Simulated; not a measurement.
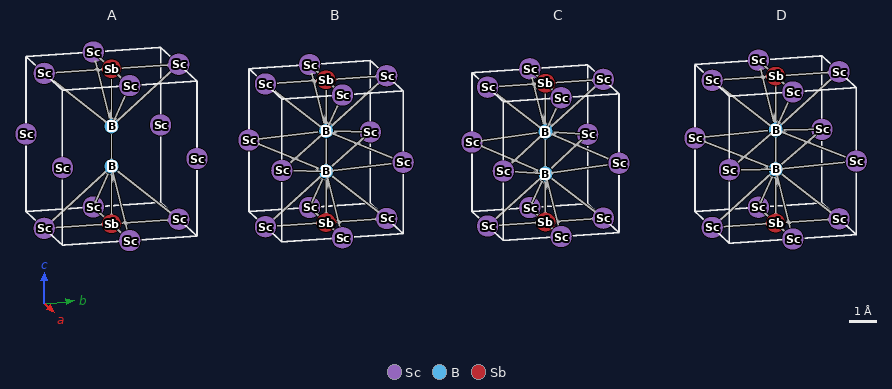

4 geometries from one relaxation of a crystal of Sc₃B₂Sb (a generated structure, set up in P4/mmm) (coarse preliminary run), in shuffled order. The picture is a ball-and-stick view of the cell of the calculation, seen slightly off an axis.

All numbers below come from an electronic-structure code, DFT PBE, scalar-relativistic, plane waves, PAW. Settings: plane-wave cutoff 420 eV; k-point mesh 4 × 4 × 4; occupations gaussian; smearing width 0.1 eV; no spin polarisation; cell and atoms relaxed; force threshold 0.04 eV/Å; at most 70 steps.

Question: Order the frames from highest to lowest energy.

Answer: C, B, D, A. They are steps 0, 1, 2, 9, at +948 meV per atom, +403 meV per atom, +125 meV per atom relative to the last. Over 7 accepted moves (9 points after the start) the energy falls by 948 meV per atom. Largest force component: 6.5 eV/Å at the start, 0.02 eV/Å at the end. Pressure: 42.27 GPa at the start and 0.10 GPa at the end. The SCF was repeated twice at an unchanged geometry on a basis and grid sized afresh for the cell, which shifted the energy by 16.1 meV per atom at most. The largest moves relative to the cell, 0.13 Å, are those of B atoms. Sc and Sb stay in place. The volume changes by +51.1 %, with a = b 4.457 → 5.186 Å (+16.3 %), c 5.332 → 5.954 Å (+11.7 %). Near-neighbour distances that change, for instance: Sc–Sc 3.152 → 3.667 Å, B–Sc 2.902 → 3.405 Å, B–Sc 3.253 → 3.747 Å, Sb–Sc 2.229 → 2.593 Å. The space group stays P4/mmm (No. 123). Cost: 95 s on 1 thread of Intel(R) Xeon(R) Processor @ 2.50GHz (Skylake/Cascade Lake), on a shared host, peak memory 0.48 GiB.
